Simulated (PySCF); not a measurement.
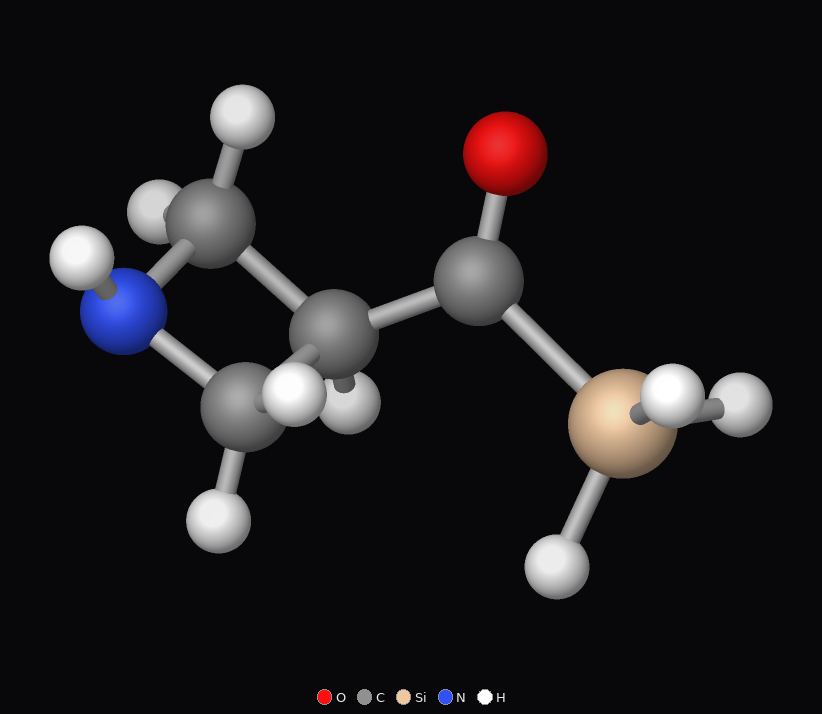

Rendered structure (ball-and-stick style). Every bond is drawn as one stick, whatever its order.

The geometry was computed by an optimisation with GFN2-xTB. No frequency run is at hand to confirm it as a minimum.

Give the formula.

Answer. C4H9NOSi, 16 atoms: 4 carbon, 9 hydrogen, 1 nitrogen, 1 oxygen and 1 silicon.

How many bonds of each kind are drawn?

Answer. 5 C–H, 3 C–C, 3 Si–H, 2 C–N, 1 C–O, 1 C–Si, 1 N–H.

Name some functional groups or characteristic bonds that it holds.

Answer. Among them: secondary amine, Si–H bond.

Which point group does it belong to?

Answer. C1.

Describe its rings.

Answer. Independent rings (smallest set): 1 of 4 members.

More results for the same structure follow; atom numbers are the same in all pictures, views and colours differ.

Shape

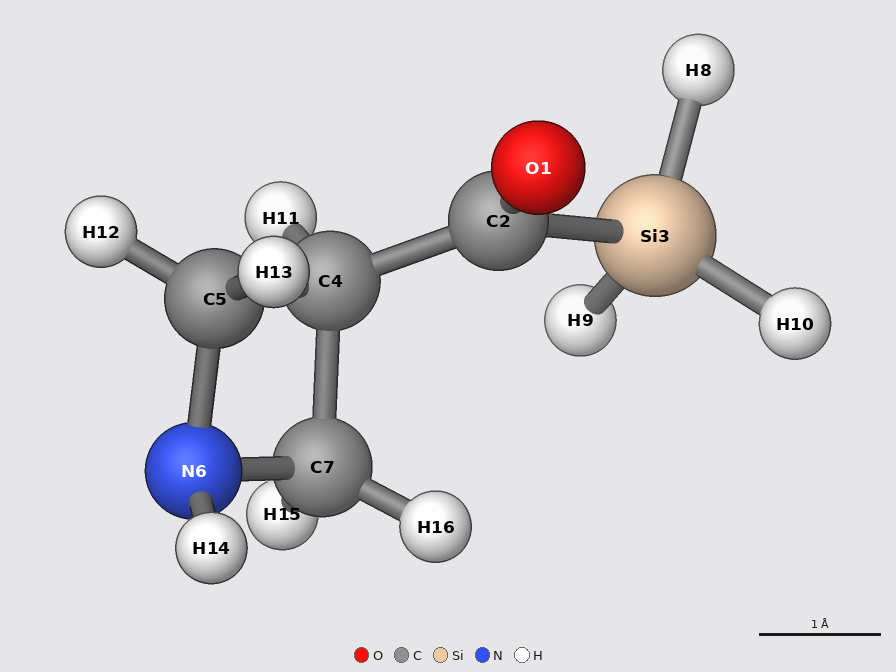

Atoms carry their numbers in the input. No frequency run is at hand to confirm it as a minimum.

Which atoms are bonded, and how long are the bonds?

| bond | length (Å) | order |
| --- | --- | --- |
| O1–C2 | 1.211 | double |
| C2–Si3 | 1.926 | single |
| C2–C4 | 1.504 | single |
| Si3–H8 | 1.460 | single |
| Si3–H9 | 1.463 | single |
| Si3–H10 | 1.459 | single |
| C4–C5 | 1.535 | single |
| C4–C7 | 1.543 | single |
| C4–H11 | 1.090 | single |
| C5–N6 | 1.468 | single |
| C5–H12 | 1.091 | single |
| C5–H13 | 1.094 | single |
| N6–C7 | 1.463 | single |
| N6–H14 | 1.013 | single |
| C7–H15 | 1.092 | single |
| C7–H16 | 1.097 | single |

Spin–spin coupling

No frequency run is at hand to confirm it as a minimum. Method: B3LYP/pcJ-1 indirect spin-spin coupling, non-relativistic, gas phase (PySCF 2.14.0). Isotopes: 13C, 1H, 15N, 17O, 29Si.

Give the spin–spin coupling constants of these pairs, with the number of bonds between them: C2/Si3, Si3/H10, C5/N6, N6/H12, C2/N6, Si3/C7, Si3/H11, Si3/C5.

| pair | bonds apart | J (Hz) |
| --- | --- | --- |
| C2, Si3 | 1 | −62.5 |
| Si3, H10 | 1 | −224.6 |
| C5, N6 | 1 | −4.5 |
| N6, H12 | 2 | −6.8 |
| C2, N6 | 3 | −0.5 |
| Si3, C7 | 3 | −1.3 |
| Si3, H11 | 3 | 0.5 |
| Si3, C5 | 3 | −2.2 |

Electronic properties

No frequency run is at hand to confirm it as a minimum. Method: B3LYP/pcJ-1, gas phase (PySCF 2.14.0).

What is the dipole moment?

Answer. 1.67 D.

Quadrupole coupling

No frequency run is at hand to confirm it as a minimum. Electric field gradients from the ground-state density, B3LYP/pcJ-1 (PySCF 2.14.0), non-relativistic apart from any core potentials.

Give the largest field-gradient component, the quadrupole coupling constant and the asymmetry for 17O at O1 (Q = −25.6 mb), 14N at N6 (Q = 20.44 mb), 2H at H8 (Q = 2.86 mb), 2H at H9 (Q = 2.86 mb).

| atom | V_zz (a.u.) | e²qQ/h (MHz) | η |
| --- | --- | --- | --- |
| O1 | −1.987 | 11.95 | 0.57 |
| N6 | −1.232 | −5.92 | 0.06 |
| H8 | 0.162 | 0.109 | 0.00 |
| H9 | 0.158 | 0.106 | 0.01 |

The geometry is semi-empirical. Around Si such bond lengths and angles can be off by a tenth of an ångström or more and by several degrees, and values that hang on the shape move with them.

The B3LYP/pcJ-1 indirect spin-spin coupling run behind this (16 atoms in its input) took 93 s of wall time on one thread of Arm Neoverse V2, with a peak memory of 1.1 GiB. The host was shared with other jobs, which can slow a run.
